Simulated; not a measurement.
**Run report: BH$_{2}$F$_{2}$, molecular dynamics (part 1 of 3)**

- system: BH$_{2}$F$_{2}$, multiplicity 2
- method: UKS PBE0-D4/def2-SVP

It belongs to a series of runs on one base structure; here: dynamics from the highest image of the converged band.

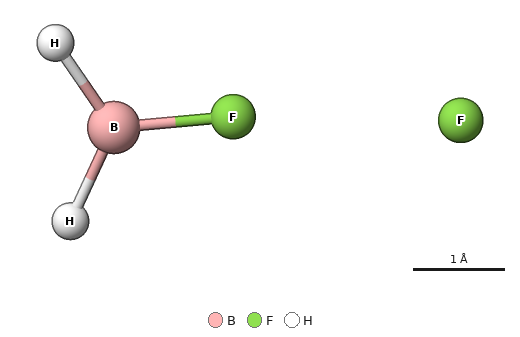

The starting structure (ball-and-stick view, seen at a tilt). Bond lengths as drawn: B–F 1.32 Å and B–H 1.21 Å.

## The input
```yaml
crystal:
  periodic: [false, false, false]
  atoms:
    - { symbol: B, position_ang: [-0.01585, 6.0e-05, -0.124967] }
    - { symbol: F, position_ang: [-0.087374, -0.007048, 1.191376] }
    - { symbol: H, position_ang: [1.082211, 0.004179, -0.629444] }
    - { symbol: H, position_ang: [-1.055536, 0.000538, -0.741025] }
    - { symbol: F, position_ang: [0.076549, 0.002271, 3.694061] }
magnetization:
  spin_polarized: true
  initial_magnetization: 1
basis:
  gaussian: { orbitals: def2-SVP }
hamiltonian:
  xc: pbe0
  dispersion: d4
md:
  timestep: 0.5
  n_steps: 200
  ensemble: nve
  temperature: 100.0
  initial_velocities: maxwell_boltzmann
  seed: 10562
```

Run as:
```bash
dft run input.yaml --threads 1 --pin off --max-ram 2048MiB --backend cpu --events-out ev --progress --plain --runs-dir out
```

## Log
```
Engine: dft, aarch64-unknown-linux-gnu
Functional definition: PBE0
  parameter a = 0.25
  parameter kappa = 0.804
  parameter beta = 0.06672455060314922
  exchange = (1 - a)*pbe_x(kappa = kappa, mu = beta*pi^2/3) + a*exact_x
  correlation = pbe_c(beta = beta)
548 factors; integrals over basis functions are off by at most 5.8e-4 eV
mean field evaluation 1: about -6118.1432 eV, gradient 3.6e1 eV
mean field evaluation 2: about -5756.6881 eV, gradient 1.3e2 eV
mean field evaluation 4: about -6127.4683 eV, gradient 2.2e1 eV
mean field evaluation 8: about -6128.9837 eV, gradient 1.7e0 eV
mean field evaluation 16: about -6129.0218 eV, gradient 5.4e-2 eV
mean field evaluation 32: about -6129.0699 eV, gradient 5.7e-6 eV
mean field -6129.06993186 eV, -225.2391655632 hartree, gradient 1.9e-7 eV, S^2 0.751087; 4 other end points of the search recorded, 0 dependent functions left out
the calculation of the forces begins
reference -6129.06994968 eV, -225.2391662180 hartree; 13, 12 occupied and 39, 40 virtual orbitals, 548 factors
md step     0: t =     0.00 fs  T =   100.0 K  F+E_penalty+E_count = -6129.09375479 eV  E_kin = 0.038778 eV  conserved = -6129.05497679 eV  (197 SCF iters)
these checks for a lower state are left out or cut short: starts, cluster_reference, orbital_swaps, neighbouring_geometries, increment
548 factors; integrals over basis functions are off by at most 5.8e-4 eV
mean field evaluation 64: about -6129.0683 eV, gradient 5.3e-6 eV
mean field -6129.06832800 eV, -225.2391066223 hartree, gradient 1.9e-7 eV, S^2 0.751087; 0 other end points of the search recorded, 0 dependent functions left out
the calculation of the forces begins
reference -6129.06834583 eV, -225.2391072777 hartree; 13, 12 occupied and 39, 40 virtual orbitals, 548 factors
md step     1: t =     0.50 fs  T =    96.0 K  F+E_penalty+E_count = -6129.09216361 eV  E_kin = 0.037222 eV  conserved = -6129.05494175 eV  (110 SCF iters)
[... from here on the SCF iterations and repeated set-up lines of each step are left out, up to the last step ...]
md step     2: t =     1.00 fs  T =    85.1 K  F+E_penalty+E_count = -6129.08786258 eV  E_kin = 0.032989 eV  conserved = -6129.05487319 eV  (93 SCF iters)
md step     3: t =     1.50 fs  T =    69.9 K  F+E_penalty+E_count = -6129.08189055 eV  E_kin = 0.027101 eV  conserved = -6129.05478940 eV  (105 SCF iters)
md step     4: t =     2.00 fs  T =    53.7 K  F+E_penalty+E_count = -6129.07554443 eV  E_kin = 0.020836 eV  conserved = -6129.05470833 eV  (110 SCF iters)
md step     5: t =     2.50 fs  T =    39.8 K  F+E_penalty+E_count = -6129.07009282 eV  E_kin = 0.015448 eV  conserved = -6129.05464482 eV  (87 SCF iters)
md step     6: t =     3.00 fs  T =    30.8 K  F+E_penalty+E_count = -6129.06653753 eV  E_kin = 0.011929 eV  conserved = -6129.05460877 eV  (86 SCF iters)
md step     7: t =     3.50 fs  T =    28.0 K  F+E_penalty+E_count = -6129.06544993 eV  E_kin = 0.010845 eV  conserved = -6129.05460503 eV  (89 SCF iters)
md step     8: t =     4.00 fs  T =    31.6 K  F+E_penalty+E_count = -6129.06688956 eV  E_kin = 0.012256 eV  conserved = -6129.05463353 eV  (88 SCF iters)
md step     9: t =     4.50 fs  T =    40.5 K  F+E_penalty+E_count = -6129.07040524 eV  E_kin = 0.015716 eV  conserved = -6129.05468935 eV  (90 SCF iters)
md step    10: t =     5.00 fs  T =    52.5 K  F+E_penalty+E_count = -6129.07511613 eV  E_kin = 0.020353 eV  conserved = -6129.05476306 eV  (95 SCF iters)
md step    11: t =     5.50 fs  T =    64.5 K  F+E_penalty+E_count = -6129.07986782 eV  E_kin = 0.025027 eV  conserved = -6129.05484082 eV  (101 SCF iters)
md step    12: t =     6.00 fs  T =    73.6 K  F+E_penalty+E_count = -6129.08345561 eV  E_kin = 0.028550 eV  conserved = -6129.05490594 eV  (99 SCF iters)
md step    13: t =     6.50 fs  T =    77.2 K  F+E_penalty+E_count = -6129.08489139 eV  E_kin = 0.029950 eV  conserved = -6129.05494122 eV  (111 SCF iters)
md step    14: t =     7.00 fs  T =    74.1 K  F+E_penalty+E_count = -6129.08367181 eV  E_kin = 0.028738 eV  conserved = -6129.05493337 eV  (107 SCF iters)
md step    15: t =     7.50 fs  T =    64.7 K  F+E_penalty+E_count = -6129.07997790 eV  E_kin = 0.025099 eV  conserved = -6129.05487854 eV  (95 SCF iters)
md step    16: t =     8.00 fs  T =    51.4 K  F+E_penalty+E_count = -6129.07472175 eV  E_kin = 0.019935 eV  conserved = -6129.05478698 eV  (96 SCF iters)
md step    17: t =     8.50 fs  T =    37.9 K  F+E_penalty+E_count = -6129.06937379 eV  E_kin = 0.014690 eV  conserved = -6129.05468352 eV  (89 SCF iters)
md step    18: t =     9.00 fs  T =    28.3 K  F+E_penalty+E_count = -6129.06557011 eV  E_kin = 0.010969 eV  conserved = -6129.05460127 eV  (94 SCF iters)
md step    19: t =     9.50 fs  T =    25.9 K  F+E_penalty+E_count = -6129.06460005 eV  E_kin = 0.010031 eV  conserved = -6129.05456947 eV  (85 SCF iters)
md step    20: t =    10.00 fs  T =    31.9 K  F+E_penalty+E_count = -6129.06695927 eV  E_kin = 0.012358 eV  conserved = -6129.05460078 eV  (98 SCF iters)
md step    21: t =    10.50 fs  T =    45.1 K  F+E_penalty+E_count = -6129.07215779 eV  E_kin = 0.017473 eV  conserved = -6129.05468519 eV  (86 SCF iters)
md step    22: t =    11.00 fs  T =    62.1 K  F+E_penalty+E_count = -6129.07887311 eV  E_kin = 0.024079 eV  conserved = -6129.05479436 eV  (91 SCF iters)
md step    23: t =    11.50 fs  T =    78.6 K  F+E_penalty+E_count = -6129.08538380 eV  E_kin = 0.030490 eV  conserved = -6129.05489384 eV  (102 SCF iters)
md step    24: t =    12.00 fs  T =    90.6 K  F+E_penalty+E_count = -6129.09010095 eV  E_kin = 0.035145 eV  conserved = -6129.05495624 eV  (94 SCF iters)
md step    25: t =    12.50 fs  T =    95.5 K  F+E_penalty+E_count = -6129.09199858 eV  E_kin = 0.037030 eV  conserved = -6129.05496906 eV  (94 SCF iters)
md step    26: t =    13.00 fs  T =    92.5 K  F+E_penalty+E_count = -6129.09081965 eV  E_kin = 0.035884 eV  conserved = -6129.05493534 eV  (101 SCF iters)
md step    27: t =    13.50 fs  T =    83.0 K  F+E_penalty+E_count = -6129.08704188 eV  E_kin = 0.032173 eV  conserved = -6129.05486909 eV  (89 SCF iters)
md step    28: t =    14.00 fs  T =    69.3 K  F+E_penalty+E_count = -6129.08166845 eV  E_kin = 0.026879 eV  conserved = -6129.05478896 eV  (89 SCF iters)
md step    29: t =    14.50 fs  T =    54.7 K  F+E_penalty+E_count = -6129.07593875 eV  E_kin = 0.021226 eV  conserved = -6129.05471283 eV  (95 SCF iters)
md step    30: t =    15.00 fs  T =    42.3 K  F+E_penalty+E_count = -6129.07104399 eV  E_kin = 0.016389 eV  conserved = -6129.05465480 eV  (87 SCF iters)
md step    31: t =    15.50 fs  T =    34.2 K  F+E_penalty+E_count = -6129.06790070 eV  E_kin = 0.013277 eV  conserved = -6129.05462343 eV  (89 SCF iters)
md step    32: t =    16.00 fs  T =    31.9 K  F+E_penalty+E_count = -6129.06700781 eV  E_kin = 0.012386 eV  conserved = -6129.05462213 eV  (85 SCF iters)
md step    33: t =    16.50 fs  T =    35.4 K  F+E_penalty+E_count = -6129.06838778 eV  E_kin = 0.013738 eV  conserved = -6129.05464972 eV  (89 SCF iters)
md step    34: t =    17.00 fs  T =    43.6 K  F+E_penalty+E_count = -6129.07160415 eV  E_kin = 0.016903 eV  conserved = -6129.05470108 eV  (96 SCF iters)
md step    35: t =    17.50 fs  T =    54.4 K  F+E_penalty+E_count = -6129.07584577 eV  E_kin = 0.021078 eV  conserved = -6129.05476759 eV  (90 SCF iters)
md step    36: t =    18.00 fs  T =    65.1 K  F+E_penalty+E_count = -6129.08006996 eV  E_kin = 0.025233 eV  conserved = -6129.05483711 eV  (95 SCF iters)
md step    37: t =    18.50 fs  T =    73.0 K  F+E_penalty+E_count = -6129.08319875 eV  E_kin = 0.028304 eV  conserved = -6129.05489521 eV  (95 SCF iters)
md step    38: t =    19.00 fs  T =    75.9 K  F+E_penalty+E_count = -6129.08435122 eV  E_kin = 0.029424 eV  conserved = -6129.05492678 eV  (114 SCF iters)
md step    39: t =    19.50 fs  T =    72.6 K  F+E_penalty+E_count = -6129.08307908 eV  E_kin = 0.028159 eV  conserved = -6129.05491986 eV  (100 SCF iters)
md step    40: t =    20.00 fs  T =    63.6 K  F+E_penalty+E_count = -6129.07954606 eV  E_kin = 0.024675 eV  conserved = -6129.05487060 eV  (127 SCF iters)
md step    41: t =    20.50 fs  T =    51.0 K  F+E_penalty+E_count = -6129.07457527 eV  E_kin = 0.019788 eV  conserved = -6129.05478770 eV  (92 SCF iters)
md step    42: t =    21.00 fs  T =    38.2 K  F+E_penalty+E_count = -6129.06950094 eV  E_kin = 0.014808 eV  conserved = -6129.05469327 eV  (109 SCF iters)
md step    43: t =    21.50 fs  T =    28.9 K  F+E_penalty+E_count = -6129.06581786 eV  E_kin = 0.011200 eV  conserved = -6129.05461745 eV  (111 SCF iters)
md step    44: t =    22.00 fs  T =    26.1 K  F+E_penalty+E_count = -6129.06471450 eV  E_kin = 0.010127 eV  conserved = -6129.05458750 eV  (89 SCF iters)
md step    45: t =    22.50 fs  T =    31.1 K  F+E_penalty+E_count = -6129.06665706 eV  E_kin = 0.012041 eV  conserved = -6129.05461576 eV  (53 SCF iters)
md step    46: t =    23.00 fs  T =    42.6 K  F+E_penalty+E_count = -6129.07120305 eV  E_kin = 0.016510 eV  conserved = -6129.05469350 eV  (87 SCF iters)
md step    47: t =    23.50 fs  T =    57.6 K  F+E_penalty+E_count = -6129.07713575 eV  E_kin = 0.022341 eV  conserved = -6129.05479439 eV  (117 SCF iters)
md step    48: t =    24.00 fs  T =    72.2 K  F+E_penalty+E_count = -6129.08286713 eV  E_kin = 0.027981 eV  conserved = -6129.05488582 eV  (105 SCF iters)
md step    49: t =    24.50 fs  T =    82.5 K  F+E_penalty+E_count = -6129.08694001 eV  E_kin = 0.031998 eV  conserved = -6129.05494167 eV  (99 SCF iters)
md step    50: t =    25.00 fs  T =    86.4 K  F+E_penalty+E_count = -6129.08843689 eV  E_kin = 0.033487 eV  conserved = -6129.05495029 eV  (102 SCF iters)
md step    51: t =    25.50 fs  T =    83.2 K  F+E_penalty+E_count = -6129.08717112 eV  E_kin = 0.032256 eV  conserved = -6129.05491536 eV  (93 SCF iters)
md step    52: t =    26.00 fs  T =    74.2 K  F+E_penalty+E_count = -6129.08364136 eV  E_kin = 0.028790 eV  conserved = -6129.05485142 eV  (95 SCF iters)
md step    53: t =    26.50 fs  T =    62.0 K  F+E_penalty+E_count = -6129.07881444 eV  E_kin = 0.024037 eV  conserved = -6129.05477716 eV  (105 SCF iters)
md step    54: t =    27.00 fs  T =    49.3 K  F+E_penalty+E_count = -6129.07383607 eV  E_kin = 0.019126 eV  conserved = -6129.05470968 eV  (96 SCF iters)
md step    55: t =    27.50 fs  T =    38.9 K  F+E_penalty+E_count = -6129.06975919 eV  E_kin = 0.015098 eV  conserved = -6129.05466134 eV  (93 SCF iters)
md step    56: t =    28.00 fs  T =    32.8 K  F+E_penalty+E_count = -6129.06734449 eV  E_kin = 0.012706 eV  conserved = -6129.05463865 eV  (94 SCF iters)
md step    57: t =    28.50 fs  T =    31.7 K  F+E_penalty+E_count = -6129.06695227 eV  E_kin = 0.012310 eV  conserved = -6129.05464270 eV  (95 SCF iters)
md step    58: t =    29.00 fs  T =    35.7 K  F+E_penalty+E_count = -6129.06851880 eV  E_kin = 0.013848 eV  conserved = -6129.05467077 eV  (93 SCF iters)
md step    59: t =    29.50 fs  T =    43.5 K  F+E_penalty+E_count = -6129.07159771 eV  E_kin = 0.016880 eV  conserved = -6129.05471733 eV  (93 SCF iters)
md step    60: t =    30.00 fs  T =    53.3 K  F+E_penalty+E_count = -6129.07545032 eV  E_kin = 0.020676 eV  conserved = -6129.05477466 eV  (91 SCF iters)
md step    61: t =    30.50 fs  T =    62.8 K  F+E_penalty+E_count = -6129.07917441 eV  E_kin = 0.024342 eV  conserved = -6129.05483266 eV  (91 SCF iters)
md step    62: t =    31.00 fs  T =    69.6 K  F+E_penalty+E_count = -6129.08186798 eV  E_kin = 0.026988 eV  conserved = -6129.05487982 eV  (92 SCF iters)
md step    63: t =    31.50 fs  T =    72.0 K  F+E_penalty+E_count = -6129.08281629 eV  E_kin = 0.027912 eV  conserved = -6129.05490392 eV  (105 SCF iters)
md step    64: t =    32.00 fs  T =    69.1 K  F+E_penalty+E_count = -6129.08167966 eV  E_kin = 0.026784 eV  conserved = -6129.05489571 eV  (104 SCF iters)
md step    65: t =    32.50 fs  T =    61.3 K  F+E_penalty+E_count = -6129.07863256 eV  E_kin = 0.023780 eV  conserved = -6129.05485260 eV  (100 SCF iters)
md step    66: t =    33.00 fs  T =    50.6 K  F+E_penalty+E_count = -6129.07439309 eV  E_kin = 0.019611 eV  conserved = -6129.05478240 eV  (93 SCF iters)
md step    67: t =    33.50 fs  T =    39.7 K  F+E_penalty+E_count = -6129.07009038 eV  E_kin = 0.015386 eV  conserved = -6129.05470392 eV  (116 SCF iters)
md step    68: t =    34.00 fs  T =    31.8 K  F+E_penalty+E_count = -6129.06696639 eV  E_kin = 0.012324 eV  conserved = -6129.05464243 eV  (91 SCF iters)
md step    69: t =    34.50 fs  T =    29.3 K  F+E_penalty+E_count = -6129.06598547 eV  E_kin = 0.011365 eV  conserved = -6129.05462030 eV  (90 SCF iters)
md step    70: t =    35.00 fs  T =    33.1 K  F+E_penalty+E_count = -6129.06749297 eV  E_kin = 0.012846 eV  conserved = -6129.05464709 eV  (91 SCF iters)
md step    71: t =    35.50 fs  T =    42.2 K  F+E_penalty+E_count = -6129.07107212 eV  E_kin = 0.016358 eV  conserved = -6129.05471437 eV  (92 SCF iters)
md step    72: t =    36.00 fs  T =    53.8 K  F+E_penalty+E_count = -6129.07567408 eV  E_kin = 0.020875 eV  conserved = -6129.05479891 eV  (90 SCF iters)
md step    73: t =    36.50 fs  T =    64.7 K  F+E_penalty+E_count = -6129.07997348 eV  E_kin = 0.025101 eV  conserved = -6129.05487257 eV  (91 SCF iters)
md step    74: t =    37.00 fs  T =    71.9 K  F+E_penalty+E_count = -6129.08280066 eV  E_kin = 0.027887 eV  conserved = -6129.05491356 eV  (90 SCF iters)
md step    75: t =    37.50 fs  T =    73.7 K  F+E_penalty+E_count = -6129.08348175 eV  E_kin = 0.028568 eV  conserved = -6129.05491342 eV  (90 SCF iters)
md step    76: t =    38.00 fs  T =    69.9 K  F+E_penalty+E_count = -6129.08197756 eV  E_kin = 0.027100 eV  conserved = -6129.05487756 eV  (91 SCF iters)
md step    77: t =    38.50 fs  T =    61.9 K  F+E_penalty+E_count = -6129.07880993 eV  E_kin = 0.023989 eV  conserved = -6129.05482053 eV  (93 SCF iters)
md step    78: t =    39.00 fs  T =    51.8 K  F+E_penalty+E_count = -6129.07484308 eV  E_kin = 0.020084 eV  conserved = -6129.05475945 eV  (94 SCF iters)
md step    79: t =    39.50 fs  T =    42.1 K  F+E_penalty+E_count = -6129.07101946 eV  E_kin = 0.016311 eV  conserved = -6129.05470852 eV  (91 SCF iters)
md step    80: t =    40.00 fs  T =    34.7 K  F+E_penalty+E_count = -6129.06813504 eV  E_kin = 0.013459 eV  conserved = -6129.05467614 eV  (91 SCF iters)
md step    81: t =    40.50 fs  T =    31.0 K  F+E_penalty+E_count = -6129.06670010 eV  E_kin = 0.012035 eV  conserved = -6129.05466524 eV  (91 SCF iters)
md step    82: t =    41.00 fs  T =    31.5 K  F+E_penalty+E_count = -6129.06688830 eV  E_kin = 0.012214 eV  conserved = -6129.05467436 eV  (92 SCF iters)
md step    83: t =    41.50 fs  T =    35.7 K  F+E_penalty+E_count = -6129.06855382 eV  E_kin = 0.013854 eV  conserved = -6129.05469989 eV  (91 SCF iters)
md step    84: t =    42.00 fs  T =    42.7 K  F+E_penalty+E_count = -6129.07128752 eV  E_kin = 0.016550 eV  conserved = -6129.05473717 eV  (93 SCF iters)
md step    85: t =    42.50 fs  T =    50.8 K  F+E_penalty+E_count = -6129.07449411 eV  E_kin = 0.019713 eV  conserved = -6129.05478077 eV  (93 SCF iters)
md step    86: t =    43.00 fs  T =    58.4 K  F+E_penalty+E_count = -6129.07748514 eV  E_kin = 0.022661 eV  conserved = -6129.05482371 eV  (102 SCF iters)
md step    87: t =    43.50 fs  T =    63.8 K  F+E_penalty+E_count = -6129.07959289 eV  E_kin = 0.024735 eV  conserved = -6129.05485778 eV  (103 SCF iters)
md step    88: t =    44.00 fs  T =    65.6 K  F+E_penalty+E_count = -6129.08030359 eV  E_kin = 0.025430 eV  conserved = -6129.05487406 eV  (103 SCF iters)
md step    89: t =    44.50 fs  T =    63.3 K  F+E_penalty+E_count = -6129.07939571 eV  E_kin = 0.024530 eV  conserved = -6129.05486539 eV  (104 SCF iters)
md step    90: t =    45.00 fs  T =    57.3 K  F+E_penalty+E_count = -6129.07704515 eV  E_kin = 0.022215 eV  conserved = -6129.05482987 eV  (95 SCF iters)
md step    91: t =    45.50 fs  T =    49.2 K  F+E_penalty+E_count = -6129.07384502 eV  E_kin = 0.019071 eV  conserved = -6129.05477400 eV  (96 SCF iters)
md step    92: t =    46.00 fs  T =    41.2 K  F+E_penalty+E_count = -6129.07069485 eV  E_kin = 0.015982 eV  conserved = -6129.05471326 eV  (125 SCF iters)
md step    93: t =    46.50 fs  T =    35.8 K  F+E_penalty+E_count = -6129.06855567 eV  E_kin = 0.013887 eV  conserved = -6129.05466822 eV  (55 SCF iters)
md step    94: t =    47.00 fs  T =    34.8 K  F+E_penalty+E_count = -6129.06813259 eV  E_kin = 0.013476 eV  conserved = -6129.05465677 eV  (90 SCF iters)
md step    95: t =    47.50 fs  T =    38.5 K  F+E_penalty+E_count = -6129.06960405 eV  E_kin = 0.014918 eV  conserved = -6129.05468561 eV  (90 SCF iters)
md step    96: t =    48.00 fs  T =    45.8 K  F+E_penalty+E_count = -6129.07252334 eV  E_kin = 0.017777 eV  conserved = -6129.05474599 eV  (94 SCF iters)
md step    97: t =    48.50 fs  T =    54.5 K  F+E_penalty+E_count = -6129.07595431 eV  E_kin = 0.021138 eV  conserved = -6129.05481670 eV  (101 SCF iters)
md step    98: t =    49.00 fs  T =    61.7 K  F+E_penalty+E_count = -6129.07879590 eV  E_kin = 0.023923 eV  conserved = -6129.05487299 eV  (102 SCF iters)
md step    99: t =    49.50 fs  T =    65.2 K  F+E_penalty+E_count = -6129.08016101 eV  E_kin = 0.025264 eV  conserved = -6129.05489685 eV  (100 SCF iters)
md step   100: t =    50.00 fs  T =    63.9 K  F+E_penalty+E_count = -6129.07965541 eV  E_kin = 0.024772 eV  conserved = -6129.05488339 eV  (101 SCF iters)
md step   101: t =    50.50 fs  T =    58.3 K  F+E_penalty+E_count = -6129.07745896 eV  E_kin = 0.022618 eV  conserved = -6129.05484087 eV  (102 SCF iters)
md step   102: t =    51.00 fs  T =    50.1 K  F+E_penalty+E_count = -6129.07420536 eV  E_kin = 0.019420 eV  conserved = -6129.05478553 eV  (98 SCF iters)
md step   103: t =    51.50 fs  T =    41.3 K  F+E_penalty+E_count = -6129.07073684 eV  E_kin = 0.016002 eV  conserved = -6129.05473437 eV  (89 SCF iters)
md step   104: t =    52.00 fs  T =    33.9 K  F+E_penalty+E_count = -6129.06784233 eV  E_kin = 0.013143 eV  conserved = -6129.05469935 eV  (53 SCF iters)
md step   105: t =    52.50 fs  T =    29.4 K  F+E_penalty+E_count = -6129.06606777 eV  E_kin = 0.011383 eV  conserved = -6129.05468490 eV  (54 SCF iters)
md step   106: t =    53.00 fs  T =    28.2 K  F+E_penalty+E_count = -6129.06563846 eV  E_kin = 0.010949 eV  conserved = -6129.05468964 eV  (54 SCF iters)
md step   107: t =    53.50 fs  T =    30.4 K  F+E_penalty+E_count = -6129.06647833 eV  E_kin = 0.011770 eV  conserved = -6129.05470818 eV  (89 SCF iters)
md step   108: t =    54.00 fs  T =    35.0 K  F+E_penalty+E_count = -6129.06828811 eV  E_kin = 0.013553 eV  conserved = -6129.05473472 eV  (89 SCF iters)
```

The PBE0-D4/def2-SVP dynamics run behind this (5 atoms in its input) took 12 min of wall time on one thread of Arm Neoverse V2, with a peak memory of 0.12 GiB. The host was shared, and the program was a development build.
